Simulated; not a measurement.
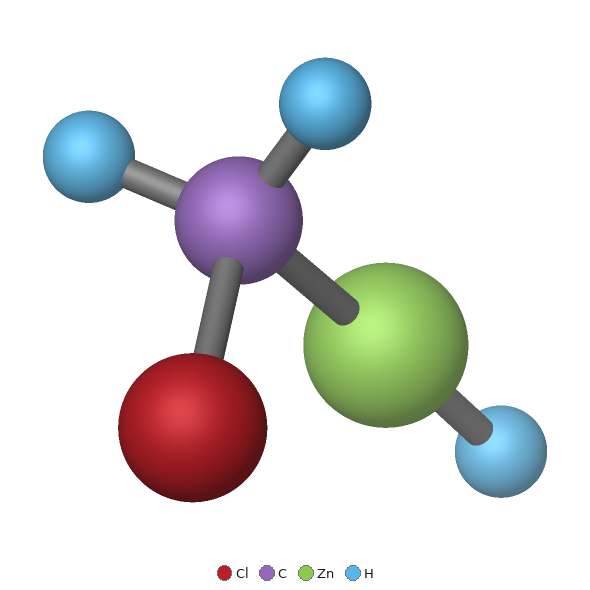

The computed structure is the end point of a PBE0-D4/def2-TZVP optimisation. No frequency run is at hand to confirm it as a minimum. Level of theory: RKS PBE0-D4/def2-TZVPP.

Computed properties:

The species is CH3ClZn.
- HOMO energy (Kohn–Sham orbital): −7.28 eV
- LUMO energy (Kohn–Sham orbital): −0.69 eV
- HOMO–LUMO gap: 6.58 eV

Run time: the PBE0-D4/def2-TZVPP run behind this (6 atoms in its input) took 3.6 s of wall time on 2 threads of Arm Neoverse V2. The host was shared, so the time is rough. The program was a development build.
